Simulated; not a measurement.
# YN (model cell, started as CsCl type): a soft mode frozen in, part 2 of 3

Which phase does YN (model cell, started as CsCl type) fall into along its unstable mode, and how much energy does it gain?

DFT LDA, scalar-relativistic, plane waves, PAW.

So far, highest frequency on the path or at a solved wavevector (cm⁻¹): step 2 (phonons on a q mesh) 552. Also lowest frequency on the path (cm⁻¹): step 2 -271.

The structure was built from a prototype and need not be the compound's stable phase.

**6. Relaxation from the frozen mode**

Starting from the lowest point found, all atoms and the cell are let go, so that strain and other modes of the same symmetry can join in.

The input, input.yaml:

```yaml
crystal:
  lattice:
    - [2.9320316301, 0.0, 0.0]
    - [0.0, 2.9320316301, 0.0]
    - [0.0, 0.0, 2.9320316301]
  atoms:
    - { symbol: "Y", position: [0.0, -0.0083589914, -0.0083589914] }
    - { symbol: "N", position: [0.5, 0.5530565531, 0.5530565531] }
kpoints:
  mp_grid: { grid: [12, 12, 12] }
hamiltonian:
  xc: lda
scf:
  occupations: { method: methfessel_paxton, width: 0.15 }
output:
  forces: true
  stress: true
  eigenvalues: true
relax:
  adjacent_minimum: "off"
  f_tol: 0.002
  max_steps: 120
  cell: { stress_tol: 0.03 }
```

Command:

```bash
$ dft run input.yaml --threads 4 --pin off --max-ram 7168MiB --backend cpu --events-out ev --progress --plain --runs-dir out
```

Numbers of over 12 decimals in the logs are rounded to 6 here.

The program printed:

```text
[...]
Crystal: 2 atoms, lattice volume = 25.206 Å³
Basis set: ecut = 420 eV, 485 PW (Γ)
Bands: 12, of which v1, the nominal top of the filled ones, is band 8 counted from 1 (7 counted from 0)
Symmetry: 4 space group operations
[...]
k-points: 301 of 1728 (time reversal used)
[...]
SCF iter   1: F=—  HF=-4121.500351 eV  |F-HF|=—  |Δ(HF+E_count)|=         —  Δρ=9.00e-3  dr2=1.06e-2  ethr=1.77e-3  ⟨swp⟩=5.0  Hψ=18584  notcnv=0
[...]
SCF iter   5: F=-4121.497648 eV  HF=-4121.497648 eV  |F-HF|=5.23e-9  |Δ(HF+E_count)|=   1.04e-9  S|Δr|=    0.00e0  Δρ=1.47e-5  dr2=2.82e-8  ethr=6.25e-10  ⟨swp⟩=5.0  Hψ=16594  notcnv=0
SCF 1 converged in 5 iterations: F = -4121.497648 eV  dr2 = 2.82e-8
[...]
relax step   1: F+E_penalty+E_count = -4121.49764805 eV  Δ(F+E_penalty+E_count) = +0.000e0 eV  max|allowed force component| = 5.706e-2 eV/Å  Δτ_max = 0.0000 Å  P = +3.308 GPa  Ω = 25.206 Å³  (5 SCF iters, dr2 threshold 1.00e-7 eV, accepted)
Crystal: 2 atoms, lattice volume = 26.283 Å³
Basis set: ecut = 420 eV, 487 PW (Γ)
[...]
SCF iter   5: F=-4121.505349 eV  HF=-4121.505349 eV  |F-HF|=4.00e-9  |Δ(HF+E_count)|=   3.34e-8  S|Δr|=    0.00e0  Δρ=1.46e-5  dr2=2.44e-8  ethr=1.25e-9  ⟨swp⟩=5.0  Hψ=16765  notcnv=0
SCF 2 converged in 5 iterations: F = -4121.505349 eV  dr2 = 2.44e-8
relax step   2: F+E_penalty+E_count = -4121.50534919 eV  Δ(F+E_penalty+E_count) = -7.701e-3 eV  max|allowed force component| = 1.382e-1 eV/Å  Δτ_max = 0.0262 Å  P = -2.922 GPa  Ω = 26.283 Å³  energy of the carried Pulay correction = -3.023e-3 eV  (5 SCF iters, dr2 threshold 2.00e-7 eV, accepted)
Crystal: 2 atoms, lattice volume = 26.452 Å³
Basis set: ecut = 420 eV, 483 PW (Γ)
[...]
SCF iter   4: F=-4121.525546 eV  HF=-4121.525546 eV  |F-HF|=1.14e-8  |Δ(HF+E_count)|=   9.33e-8  S|Δr|=    0.00e0  Δρ=3.19e-5  dr2=9.20e-8  ethr=1.25e-9  ⟨swp⟩=6.1  Hψ=17444  notcnv=0
SCF 3 converged in 4 iterations: F = -4121.525546 eV  dr2 = 9.20e-8
relax step   3: F+E_penalty+E_count = -4121.52554610 eV  Δ(F+E_penalty+E_count) = -2.020e-2 eV  max|allowed force component| = 1.346e-1 eV/Å  Δτ_max = 0.0120 Å  P = -3.206 GPa  Ω = 26.452 Å³  energy of the carried Pulay correction = -3.485e-3 eV  (4 SCF iters, dr2 threshold 2.00e-7 eV, accepted)
[... from here on, the SCF cycles and remarks between the steps are left out ...]
relax step   4: F+E_penalty+E_count = -4121.60711773 eV  Δ(F+E_penalty+E_count) = -8.157e-2 eV  max|allowed force component| = 8.315e-2 eV/Å  Δτ_max = 0.0445 Å  P = -2.733 GPa  Ω = 26.874 Å³  energy of the carried Pulay correction = -4.628e-3 eV  (5 SCF iters, dr2 threshold 2.00e-7 eV, accepted)
relax step   5: F+E_penalty+E_count = -4121.71592298 eV  Δ(F+E_penalty+E_count) = -1.088e-1 eV  max|allowed force component| = 1.308e-2 eV/Å  Δτ_max = 0.0439 Å  P = -2.282 GPa  Ω = 27.326 Å³  energy of the carried Pulay correction = -5.831e-3 eV  (5 SCF iters, dr2 threshold 2.00e-7 eV, accepted)
relax step   6: F+E_penalty+E_count = -4121.83005150 eV  Δ(F+E_penalty+E_count) = -1.141e-1 eV  max|allowed force component| = 8.653e-2 eV/Å  Δτ_max = 0.0443 Å  P = -1.815 GPa  Ω = 27.748 Å³  energy of the carried Pulay correction = -6.937e-3 eV  (5 SCF iters, dr2 threshold 2.00e-7 eV, accepted)
relax step   7: F+E_penalty+E_count = -4121.95041587 eV  Δ(F+E_penalty+E_count) = -1.204e-1 eV  max|allowed force component| = 2.363e-1 eV/Å  Δτ_max = 0.0433 Å  P = -0.073 GPa  Ω = 27.793 Å³  energy of the carried Pulay correction = -7.055e-3 eV  (5 SCF iters, dr2 threshold 2.00e-7 eV, accepted)
relax step   8: F+E_penalty+E_count = -4122.04638776 eV  Δ(F+E_penalty+E_count) = -9.597e-2 eV  max|allowed force component| = 3.277e-1 eV/Å  Δτ_max = 0.0233 Å  P = +2.914 GPa  Ω = 27.201 Å³  energy of the carried Pulay correction = -5.502e-3 eV  (5 SCF iters, dr2 threshold 2.00e-7 eV, accepted)
relax step   9: F+E_penalty+E_count = -4122.08295123 eV  Δ(F+E_penalty+E_count) = -3.656e-2 eV  max|allowed force component| = 3.481e-2 eV/Å  Δτ_max = 0.0418 Å  P = +0.112 GPa  Ω = 27.251 Å³  energy of the carried Pulay correction = -5.634e-3 eV  (5 SCF iters, dr2 threshold 2.00e-7 eV, accepted)
relax step  10: F+E_penalty+E_count = -4122.08318977 eV  Δ(F+E_penalty+E_count) = -2.385e-4 eV  max|allowed force component| = 1.003e-2 eV/Å  Δτ_max = 0.0086 Å  P = -0.369 GPa  Ω = 27.325 Å³  energy of the carried Pulay correction = -5.830e-3 eV  (4 SCF iters, dr2 threshold 2.00e-7 eV, accepted)
relax step  11: F+E_penalty+E_count = -4122.08346919 eV  Δ(F+E_penalty+E_count) = -2.794e-4 eV  max|allowed force component| = 3.367e-4 eV/Å  Δτ_max = 0.0022 Å  P = +0.001 GPa  Ω = 27.271 Å³  energy of the carried Pulay correction = -5.688e-3 eV  (3 SCF iters, dr2 threshold 2.00e-7 eV, accepted)
relax step  12: F+E_penalty+E_count = -4122.24611347 eV  Δ(F+E_penalty+E_count) = -1.626e-1 eV  max|allowed force component| = 2.049e-2 eV/Å  Δτ_max = 0.0000 Å  P = +4.459 GPa  Ω = 27.271 Å³  stress off target by 1.14e1 GPa  SCF on the basis re-selected at this cell (its energy is not comparable with the rows above)  (7 SCF iters)
relax step  13: F+E_penalty+E_count = -4122.29213184 eV  Δ(F+E_penalty+E_count) = -4.602e-2 eV  max|allowed force component| = 1.429e-3 eV/Å  Δτ_max = 0.0142 Å  P = +1.413 GPa  Ω = 27.815 Å³  energy of the carried Pulay correction = -1.517e-3 eV  (5 SCF iters, dr2 threshold 2.00e-7 eV, accepted)
relax step  14: F+E_penalty+E_count = -4122.29360756 eV  Δ(F+E_penalty+E_count) = -1.476e-3 eV  max|allowed force component| = 4.783e-4 eV/Å  Δτ_max = 0.0019 Å  P = -0.578 GPa  Ω = 28.131 Å³  energy of the carried Pulay correction = -2.357e-3 eV  (4 SCF iters, dr2 threshold 2.00e-7 eV, accepted)
relax step  15: F+E_penalty+E_count = -4122.29439389 eV  Δ(F+E_penalty+E_count) = -7.863e-4 eV  max|allowed force component| = 6.141e-4 eV/Å  Δτ_max = 0.0002 Å  P = -0.025 GPa  Ω = 28.052 Å³  energy of the carried Pulay correction = -2.157e-3 eV  (3 SCF iters, dr2 threshold 2.00e-7 eV, accepted)
relax step  16: F+E_penalty+E_count = -4122.29441908 eV  Δ(F+E_penalty+E_count) = -2.519e-5 eV  max|allowed force component| = 9.181e-4 eV/Å  Δτ_max = 0.0002 Å  P = +0.026 GPa  Ω = 28.043 Å³  energy of the carried Pulay correction = -2.133e-3 eV  (3 SCF iters, dr2 threshold 9.01e-9 eV, accepted)
relax step  17: F+E_penalty+E_count = -4122.29440793 eV  Δ(F+E_penalty+E_count) = +1.115e-5 eV  max|allowed force component| = 2.278e-5 eV/Å  Δτ_max = 0.0001 Å  P = +0.000 GPa  Ω = 28.047 Å³  energy of the carried Pulay correction = -2.145e-3 eV  (3 SCF iters, dr2 threshold 4.24e-9 eV, accepted)
relax step  18: F+E_penalty+E_count = -4122.29817139 eV  Δ(F+E_penalty+E_count) = -3.763e-3 eV  max|allowed force component| = 1.234e-4 eV/Å  Δτ_max = 0.0000 Å  P = +0.170 GPa  Ω = 28.047 Å³  stress off target by 4.17e-1 GPa  SCF on the basis re-selected at this cell (its energy is not comparable with the rows above)  (5 SCF iters)
relax step  19: F+E_penalty+E_count = -4122.29815631 eV  Δ(F+E_penalty+E_count) = +1.509e-5 eV  max|allowed force component| = 1.160e-4 eV/Å  Δτ_max = 0.0002 Å  P = +0.006 GPa  Ω = 28.076 Å³  energy of the carried Pulay correction = -7.551e-5 eV  (3 SCF iters, dr2 threshold 2.00e-7 eV, accepted)
[...]
SCF iter   5: F=-4122.298235 eV  HF=-4122.298235 eV  |F-HF|=1.82e-12  |Δ(HF+E_count)|=  9.09e-13  S|Δr|=    0.00e0  Δρ=3.25e-8  dr2=2.42e-13  ethr=1.00e-12  ⟨swp⟩=5.0  Hψ=13192  notcnv=0
SCF 20 converged in 5 iterations: F = -4122.298235 eV  dr2 = 2.42e-13
relax step  20: F+E_penalty+E_count = -4122.29823492 eV  Δ(F+E_penalty+E_count) = -7.861e-5 eV  max|allowed force component| = 8.035e-5 eV/Å  Δτ_max = 0.0000 Å  P = +0.007 GPa  Ω = 28.076 Å³  stress off target by 1.53e-2 GPa  SCF on the basis re-selected at this cell (its energy is not comparable with the rows above)  (5 SCF iters)
[...]
SCF converged after 5 iterations
[...]
Free energy (F): -4122.298235 eV
[...]
Internal energy: -4122.298309 eV  (E = F + TS)
E sigma→0 (E₀):  -4122.298253 eV
Entropy (-TS):   0.000074 eV (0.037 meV/atom)
Fermi energy:    12.761520 eV
[...]
--- Forces (eV/Å), atoms counted from 1 ---
  atom   1  Y      0.00000000     0.00008038     0.00008038
  atom   2  N      0.00000000    -0.00008033    -0.00008033
  max |Σ_I F_I| component: 5.27e-8 eV/Å
--- Stress (GPa, compression-positive) ---
        0.005857       0.000000      -0.000000
        0.000000       0.007520       0.007738
        0.000000       0.007738       0.007520
  P = ⅓ Tr σ = 0.0070 GPa (0.070 kbar)
--- Band table (eV; the first three rows and the last of 301) ---
  k-point 0: bands = [... 4 lower, -0.4267, 11.0154, 11.0162, 12.5844, 12.9285, 16.1312, 18.8415, 18.8424]
  k-point 1: bands = [... 4 lower, -0.3139, 10.7259, 11.1005, 12.7040, 12.8146, 16.5883, 18.5955, 18.8679]
  k-point 2: bands = [... 4 lower, -0.0190, 10.1188, 11.3271, 12.5218, 13.0038, 17.5219, 18.2123, 18.9716]
  k-point 300: bands = [... 4 lower, 0.5642, 9.4340, 10.2234, 10.2766, 15.5379, 18.5914, 20.4745, 21.2845]
--- Relaxed structure (17 steps of the walk, 17 accepted, 3 SCFs on fresh bases) ---
  F+E_penalty+E_count = -4122.29823492 eV   max|allowed force component| = 8.035e-5 eV/Å   (the final SCF, on the basis selected at the relaxed cell)
  cell:  # Å, volume = 28.0765 Å³
    - [2.995153, 0, 0]
    - [0, 3.177866, 0.851384]
    - [0, 0.851384, 3.177866]
  atoms:
    - { symbol: Y, position: [0, -0.060986, -0.060986] }
    - { symbol: N, position: [0.5, 0.605683, 0.605683] }
```

It took 46 s on 4 threads of Intel Xeon Platinum 8259CL at 2.50GHz (Skylake/Cascade Lake), shared host; peak memory 0.52 GiB.

Relaxation path:

```
step  energy less that of the first step (eV)  largest force component (eV/Å)  pressure (GPa)  volume (Å³)
   1                                   0.0000                          0.0571            3.31        25.21
   2                                  -0.0077                          0.1382           -2.92        26.28
   3                                  -0.0279                          0.1346           -3.21        26.45
   4                                  -0.1095                          0.0831           -2.73        26.87
   5                                  -0.2183                          0.0131           -2.28        27.33
   6                                  -0.3324                          0.0865           -1.82        27.75
   7                                  -0.4528                          0.2363           -0.07        27.79
   8                                  -0.5487                          0.3277            2.91        27.20
   9                                  -0.5853                          0.0348            0.11        27.25
  10                                  -0.5855                          0.0100           -0.37        27.33
  11                                  -0.5858                          0.0003            0.00        27.27
 12*                                  -0.7485                          0.0205            4.46        27.27
  13                                  -0.7945                          0.0014            1.41        27.81
  14                                  -0.7960                          0.0005           -0.58        28.13
  15                                  -0.7967                          0.0006           -0.02        28.05
  16                                  -0.7968                          0.0009            0.03        28.04
  17                                  -0.7968                          0.0000            0.00        28.05
 18*                                  -0.8005                          0.0001            0.17        28.05
  19                                  -0.8005                          0.0001            0.01        28.08
 20*                                  -0.8006                          0.0001            0.01        28.08
```

Relaxation steps marked * repeat the geometry before them on a plane-wave basis chosen anew for their cell, so energy and pressure can jump there.

Forces are held to the 4 operations that the run works with; a distortion that breaks them can't arise in this run.

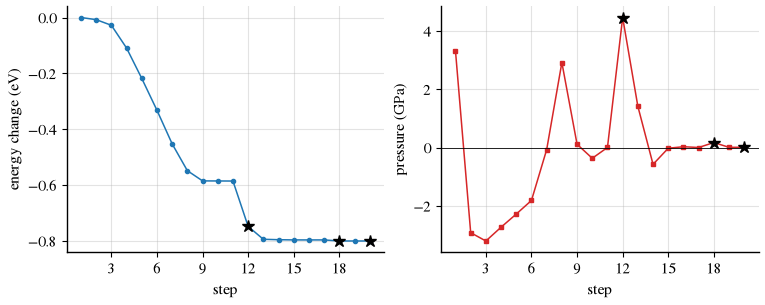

Energy and pressure along the relaxation. Stars mark steps on a basis chosen anew.

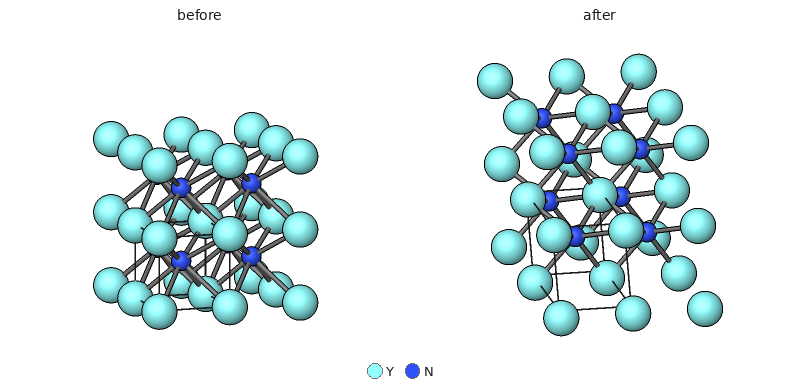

Before and after, at one scale. Bonds to atoms that aren't drawn are left out.

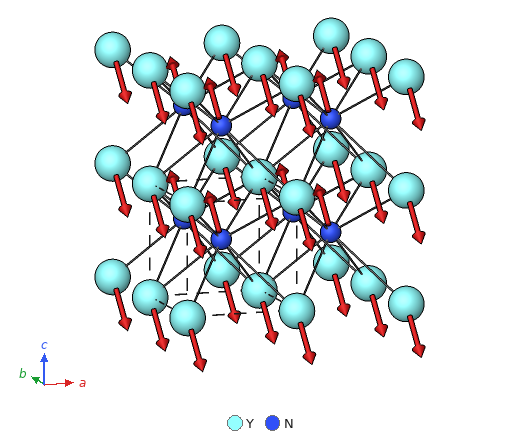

Displacements in the relaxation, exaggerated, measured against the changing cell; the longest in the cell stands for 0.30 Å. 2×2×2 cells are drawn. Some periodic images of atoms are drawn too.

```csv
cell as run,before,after,change
a (Å),2.932,2.995,+2.2 %
b (Å),2.932,3.290,+12.2 %
c (Å),2.932,3.290,+12.2 %
α (°),90.00,60.00,-33.3 %
volume (Å³/atom),12.60,14.04,+11.4 %
```

The atoms that moved most (Å, as changes of fractional coordinates times the final cell):

```
atom     dx      dy      dz  length
  Y1  0.000  -0.212  -0.212   0.300
  N2  0.000   0.212   0.212   0.300
```

The relaxed structure:

```cif
data_structure
_symmetry_space_group_name_H-M 'P 1'
_symmetry_Int_Tables_number 1
_cell_length_a 2.9952
_cell_length_b 3.2899
_cell_length_c 3.2899
_cell_angle_alpha 60.004
_cell_angle_beta 90.000
_cell_angle_gamma 90.000
_cell_volume 28.08
loop_
_atom_site_label
_atom_site_type_symbol
_atom_site_fract_x
_atom_site_fract_y
_atom_site_fract_z
_atom_site_occupancy
Y1 Y 0.00000 0.93901 0.93901 1
N2 N 0.50000 0.60568 0.60568 1
```

This step gave:

* pressure: 0.006966 GPa
* volume per atom: 14.04 Å³
* gap on the k-mesh: 0.1105 eV

The distorted start has space group Amm2; the relaxation ends in P-6m2.

**7. The new phase in its own primitive cell**

The relaxed structure is symmetrised, reduced to its primitive cell and relaxed tightly, as its phonons need.

input.yaml, the sections that differ from step 6:

```yaml
crystal:
  lattice:
    - [3.2899368696, 0.0, 0.0]
    - [-1.6449684348, 2.8491689059, 0.0]
    - [0.0, 0.0, 2.9951533118]
  atoms:
    - { symbol: "Y", position: [0.6666666667, 0.3333333333, 0.0] }
    - { symbol: "N", position: [0.3333333333, 0.6666666667, 0.5] }
kpoints:
  mp_grid: { grid: [12, 12, 10] }
relax:
  adjacent_minimum: "off"
  f_tol: 0.001
  max_steps: 60
  cell: { stress_tol: 0.01 }
# hamiltonian, scf, output: as in step 6
```

The program printed:

```text
[...]
Crystal: 2 atoms, lattice volume = 28.075 Å³
Basis set: ecut = 420 eV, 575 PW (Γ)
Bands: 12, of which v1, the nominal top of the filled ones, is band 8 counted from 1 (7 counted from 0)
Symmetry: 12 space group operations
[...]
k-points: 114 of 1440 (time reversal used)
[...]
k-point 113: bands = [... 4 lower, 0.5115, 8.3539, 9.9641, 12.2378, 15.5766, 18.9036, 20.5185, 21.2364]
--- Relaxed structure (3 steps of the walk, 2 accepted, 1 SCFs on fresh bases) ---
[...]
cell:  # Å, volume = 28.0775 Å³
    - [3.289974, 0.0, 0.0]
    - [-1.644987, 2.849201, 0.0]
    - [0.0, 0.0, 2.995314]
  atoms:
    - { symbol: Y, position: [0.666667, 0.333333, 0.0] }
    - { symbol: N, position: [0.333333, 0.666667, 0.5] }
[key lines of the parts left out:]
SCF converged after 4 iterations
Free energy (F): -4122.297504 eV
Fermi energy:    12.761083 eV
P = ⅓ Tr σ = 0.0004 GPa (0.004 kbar)
```

Run time: 3.8 s. Hardware: 4 threads; peak memory 0.43 GiB.

Little changed from the start: no atom moved by 0.005 Å and no cell edge by 0.1 %.

This step gave:

```yaml
pressure: 3.90e-4 GPa
gap_on_the_k_mesh: 0.1109 eV
direct_gap_on_mesh: 0.1109 eV
```

The forces vanish by symmetry and the pressure is 0.000 GPa, within the tolerances set. The cell now holds 14.04 Å³/atom.

(Continued in part 3 of 3.)

[Logs are printed without paths, hosts, clocks, repeated set-up lines and the standing remarks that a program may print on its own settings, such as how far it seeks lower states.]

[Hosts, paths, dates, database ids (printed as entryN), source tags and the programs' standing remarks are cut or masked in the printed files.]
